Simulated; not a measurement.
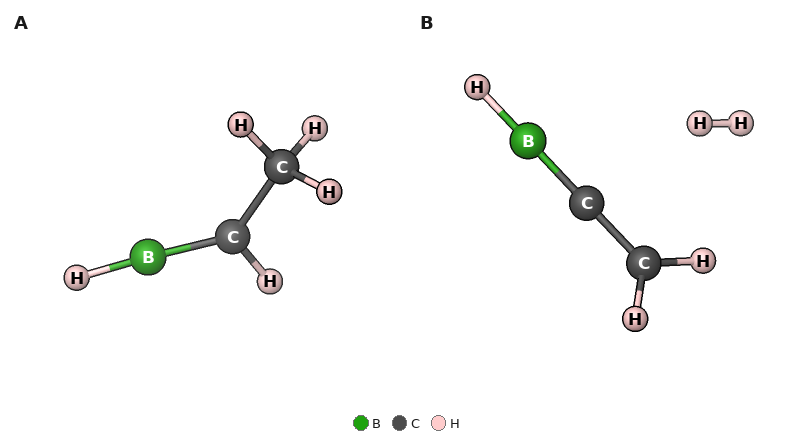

2 stationary structures of one formula. Geometries: PBE0-D4/def2-TZVP. Electronic energies: RHF-CCSD(T) (frozen core)/def2-TZVPP, without zero-point energy. No frequency run is at hand to confirm each as a minimum. Each is one conformer, not always the lowest.

Question: Which structure is the most stable?

Answer: A is lowest (Cs); B lies 169.8 kJ/mol above it (Cs).

Give E(B) − E(A) in kJ/mol at these levels too: PBE0-D4/def2-TZVP; RHF-CCSD(T) (frozen core)/def2-TZVPP; B3LYP-D4/def2-TZVPP; PBE-D4/def2-TZVPP; r2SCAN-D4/def2-TZVPP; PBE0-D4/def2-TZVPP; ωB97M-V/def2-TZVPP.

```json
{"level": "PBE0-D4/def2-TZVP", "E(B) − E(A) (kJ/mol)": "+185.3"}
{"level": "RHF-CCSD(T) (frozen core)/def2-TZVPP", "E(B) − E(A) (kJ/mol)": "+169.8"}
{"level": "B3LYP-D4/def2-TZVPP", "E(B) − E(A) (kJ/mol)": "+162.3"}
{"level": "PBE-D4/def2-TZVPP", "E(B) − E(A) (kJ/mol)": "+167.5"}
{"level": "r2SCAN-D4/def2-TZVPP", "E(B) − E(A) (kJ/mol)": "+173.4"}
{"level": "PBE0-D4/def2-TZVPP", "E(B) − E(A) (kJ/mol)": "+186.4"}
{"level": "ωB97M-V/def2-TZVPP", "E(B) − E(A) (kJ/mol)": "+177.8"}
```

Timing: 14 timed runs behind this (inputs of 8 atoms) needed 1 s to 1.9 min of wall time each (median 2.2 s), on 2 threads of Arm Neoverse V2. Of these: PBE-D4/def2-TZVPP (2 runs), 1 to 1.1 s each; PBE0-D4/def2-TZVP, 1.9 min. The times give a sense of scale, and aren't a controlled comparison. The hosts were shared, so the times are rough. The program was a development build.
